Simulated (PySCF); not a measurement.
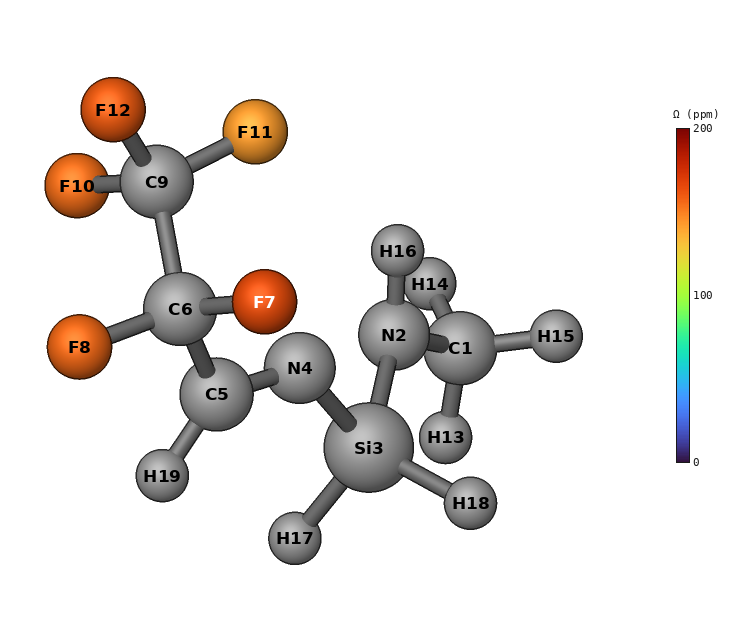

The F atoms are coloured by the span of their shielding tensor. The geometry was computed by an optimisation with GFN2-xTB. No frequency run is at hand to confirm it as a minimum. Level of theory: GIAO PBE0/pcSseg-1 NMR shielding, non-relativistic, gas phase (PySCF 2.14.0). Principal shieldings σ11 ≤ σ22 ≤ σ33, span Ω = σ33 − σ11, skew κ = 3(σiso − σ22)/Ω.

Give the shielding tensors of the F atoms.

| atom | σ11 | σ22 | σ33 | σiso | Ω | κ |
| --- | --- | --- | --- | --- | --- | --- |
| F7 | 192.9 | 337.7 | 356.8 | 295.8 | 163.9 | −0.77 |
| F8 | 223.0 | 354.0 | 378.1 | 318.3 | 155.1 | −0.69 |
| F10 | 191.1 | 262.7 | 344.4 | 266.0 | 153.2 | 0.07 |
| F11 | 189.9 | 264.6 | 331.5 | 262.0 | 141.6 | −0.05 |
| F12 | 193.6 | 263.8 | 352.2 | 269.9 | 158.6 | 0.11 |

Shieldings and span in ppm.

The geometry is semi-empirical. Around Si such bond lengths and angles can be off by a tenth of an ångström or more and by several degrees, and values that hang on the shape move with them.

Cost: the PBE0/pcSseg-1 NMR shielding run behind this (19 atoms in its input) took 47 s of wall time on one thread (processor not recorded).
